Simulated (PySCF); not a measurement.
# NMR shielding calculation of C6H10OSi

C6H10OSi, SMILES C=CCO[SiH2]C#CC, computed with GIAO PBE0/pcSseg-1 NMR shielding, non-relativistic, gas phase (PySCF 2.14.0).

The geometry comes from this level: GFN2-xTB. Figures and captions count atoms from 1; the log counts them from 0 in places.

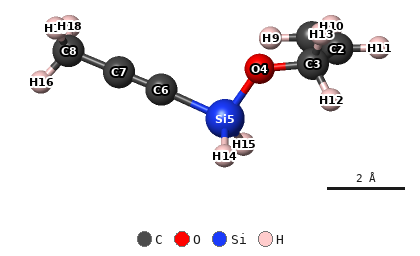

The structure (ball-and-stick view, seen at a tilt; atoms are numbered from 1 in the order of the input). Bond lengths as drawn: C–C 1.20 to 1.50 Å, C–H 1.08 to 1.10 Å, C–O 1.39 Å, C–Si 1.84 Å, H–Si 1.47 Å and O–Si 1.62 Å.

Input file
```
{"job": {"kind": "nmr", "xc": "PBE0", "basis": "pcSseg-1"}, "charge": 0, "multiplicity": 1}
C     -2.208054     1.362186     0.665081
C     -2.782980     0.176421     0.705731
C     -2.177557    -1.086620     0.163746
O     -0.880747    -0.926523    -0.307916
Si     0.529541    -1.036034     0.491448
C      1.706786    -0.276770    -0.703008
C      2.510846     0.229447    -1.443079
C      3.468179     0.839082    -2.340213
H     -1.235206     1.495638     0.222746
H     -2.685085     2.240049     1.065150
H     -3.765046     0.036806     1.138098
H     -2.218976    -1.861663     0.943342
H     -2.790407    -1.437099    -0.679431
H      0.852047    -2.445547     0.756175
H      0.522498    -0.292214     1.759111
H      4.477594     0.712127    -1.948428
H      3.408504     0.372764    -3.323618
H      3.259304     1.904268    -2.441352
```

The first line tells a small driver script what to run in PySCF; the rest is the geometry in Å.

Machine: 1 CPU thread, shared host.

Launched with:
```bash
OMP_NUM_THREADS=1 python <driver script> task.json out
```

Output
```
coarse grid: 15432 points
cycle   1  E = -598.6022153787  dE =  9.763e-01  |g| = 7.577e-01  |ddm| = 4.030e+00
cycle   2  E = -598.4707420453  dE =  1.315e-01  |g| = 1.120e+00  |ddm| = 1.837e+00
cycle   3  E = -598.7146276610  dE = -2.439e-01  |g| = 1.610e-01  |ddm| = 1.279e+00
cycle   4  E = -598.7195641582  dE = -4.936e-03  |g| = 6.653e-02  |ddm| = 1.761e-01
cycle   5  E = -598.7203694805  dE = -8.053e-04  |g| = 3.745e-02  |ddm| = 6.762e-02
cycle   6  E = -598.7207005831  dE = -3.311e-04  |g| = 3.813e-03  |ddm| = 2.948e-02
cycle   7  E = -598.7207038844  dE = -3.301e-06  |g| = 1.088e-03  |ddm| = 4.353e-03
final grid: 144104 points
cycle   8  E = -598.7803065917  dE = -2.811e-05  |g| = 1.000e-02  |ddm| = 3.554e-02
cycle   9  E = -598.7802906612  dE =  1.593e-05  |g| = 1.372e-02  |ddm| = 1.746e-02
cycle  10  E = -598.7803268492  dE = -3.619e-05  |g| = 1.899e-03  |ddm| = 1.068e-02
cycle  11  E = -598.7803276542  dE = -8.050e-07  |g| = 3.784e-04  |ddm| = 1.791e-03
cycle  12  E = -598.7803276776  dE = -2.336e-08  |g| = 2.100e-04  |ddm| = 3.858e-04
cycle  13  E = -598.7803276882  dE = -1.067e-08  |g| = 3.408e-05  |ddm| = 1.677e-04
cycle  14  E = -598.7803276885  dE = -2.358e-10  |g| = 1.533e-05  |ddm| = 4.342e-05
```

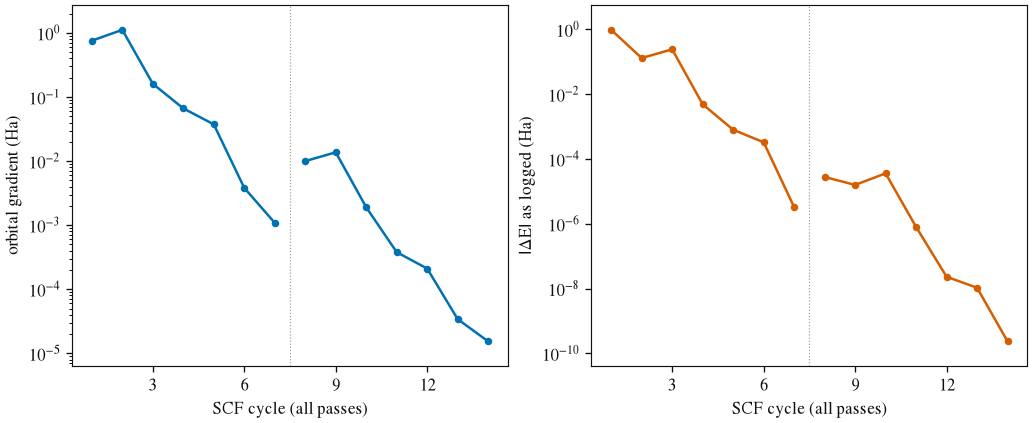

Convergence of the self-consistent field: orbital gradient and size of the energy change against the SCF cycle. The dotted line marks the change from a coarse to the final integration grid. The first 7 cycles use a coarse grid, the final grid takes over at cycle 8, and the field converges after 14 cycles in all.

```
converged SCF energy = -598.7803276885

GIAO shielding tensors (ppm)
atom      isotropic    diamagn.    paramagn.     s11        s22        s33       span
  0 C       68.022     256.699    -188.677    -48.462     72.632    179.896    228.358
  1 C       43.459     259.274    -215.815    -76.508     57.872    149.014    225.522
  2 C      119.519     239.874    -120.355     97.029    108.097    153.432     56.403
  3 O      327.277     403.354     -76.077    300.758    333.689    347.384     46.626
  4 Si     400.829     883.252    -482.423    363.894    375.119    463.475     99.581
  5 C      102.743     257.997    -155.254     12.723     26.061    269.446    256.723
  6 C       75.641     276.560    -200.919    -22.842    -15.635    265.400    288.243
  7 C      180.959     251.897     -70.939    172.427    172.978    197.471     25.044
  8 H       25.845      34.950      -9.105     23.512     24.574     29.449      5.937
  9 H       26.130      28.793      -2.663     23.895     25.430     29.065      5.170
 10 H       25.727      28.722      -2.995     24.450     25.361     27.369      2.918
 11 H       27.368      29.136      -1.768     22.380     26.734     32.991     10.610
 12 H       26.956      28.045      -1.088     21.914     26.170     32.784     10.870
 13 H       26.732      30.257      -3.525     23.211     25.080     31.905      8.694
 14 H       26.680      32.137      -5.457     23.562     25.820     30.658      7.096
 15 H       29.647      25.737       3.910     24.711     27.825     36.405     11.694
 16 H       29.599      27.576       2.023     24.622     27.896     36.278     11.656
 17 H       29.611      30.400      -0.789     24.554     28.092     36.186     11.632
```

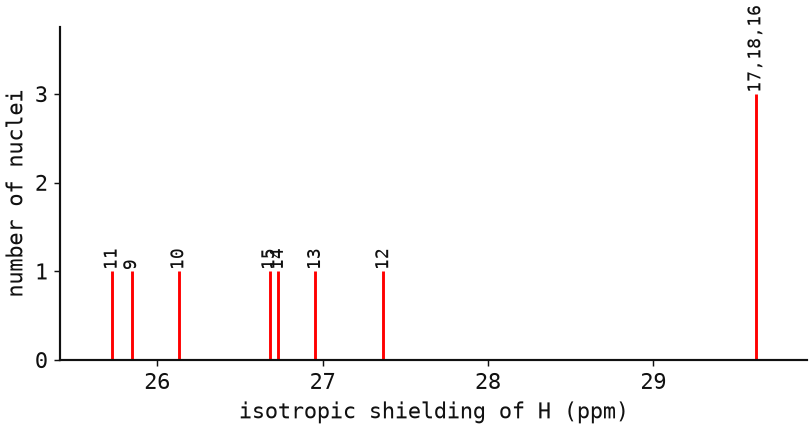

Isotropic shieldings of the hydrogen nuclei in this fixed geometry, labelled by atom number; shielding grows to the right, so chemical shift grows to the left. The least shielded is H11 (25.7 ppm), the most shielded H16 (29.6 ppm).

Summary

```tsv
quantity	value
outcome	converged
total energy	−598.780328 hartree
HOMO	−7.46 eV
LUMO	0.08 eV
dipole moment	0.39 D
isotropic shielding, C	43.5 to 181.0 ppm
isotropic shielding, O	327.3 ppm
isotropic shielding, Si	400.8 ppm
isotropic shielding, H	25.7 to 29.6 ppm
wall time	30 s
peak memory	0.84 GiB
```

Hardware: one thread of Arm Neoverse V1. The machine was shared with other jobs.
